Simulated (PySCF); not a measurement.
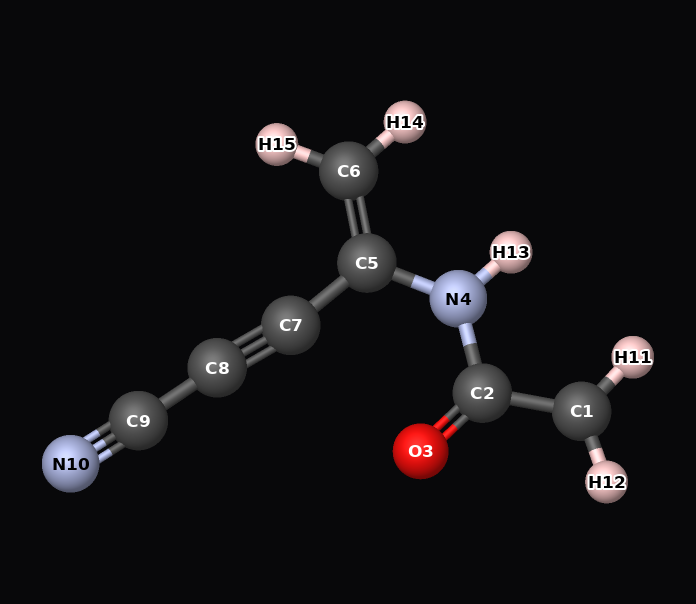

The species is neutral and a spin doublet. The geometry was computed by an optimisation with GFN2-xTB. No frequency run is at hand to confirm it as a minimum. Computed with UKS B3LYP, pcH-1 on C H N O, non-relativistic (PySCF 2.14.0). Fermi-contact and spin-dipolar terms alone, no spin-orbit part.

**Which nucleus has the largest dipolar (anisotropic) hyperfine coupling?**

13C at C1: principal values −71.4, −70.8, 142.2 MHz.

List the isotropic and dipolar parts for the nuclei with the largest dipolar parts, one of each equivalent set.

```json
{"atom": "C1", "isotope": "13C", "a_iso (MHz)": "72.7", "dipolar part (MHz)": "−71.4, −70.8, 142.2"}
{"atom": "O3", "isotope": "17O", "a_iso (MHz)": "−10.5", "dipolar part (MHz)": "−50.5, 24.8, 25.6"}
{"atom": "H11", "isotope": "1H", "a_iso (MHz)": "−55.6", "dipolar part (MHz)": "−33.9, −1.7, 35.6"}
{"atom": "H12", "isotope": "1H", "a_iso (MHz)": "−56.9", "dipolar part (MHz)": "−33.2, −1.8, 35.1"}
{"atom": "C6", "isotope": "13C", "a_iso (MHz)": "6.8", "dipolar part (MHz)": "−6.3, −5.8, 12.2"}
{"atom": "C2", "isotope": "13C", "a_iso (MHz)": "−41.2", "dipolar part (MHz)": "−10.9, 2.7, 8.2"}
{"atom": "N4", "isotope": "14N", "a_iso (MHz)": "1.7", "dipolar part (MHz)": "−3.3, −2.6, 5.9"}
{"atom": "C5", "isotope": "13C", "a_iso (MHz)": "−7.3", "dipolar part (MHz)": "−5.4, 1.9, 3.5"}
```

The PySCF run behind this (15 atoms in its input) needed 2.1 min of wall time on one thread of Arm Neoverse V2, with a peak memory of 1 GiB. The host was shared, so the time is rough.
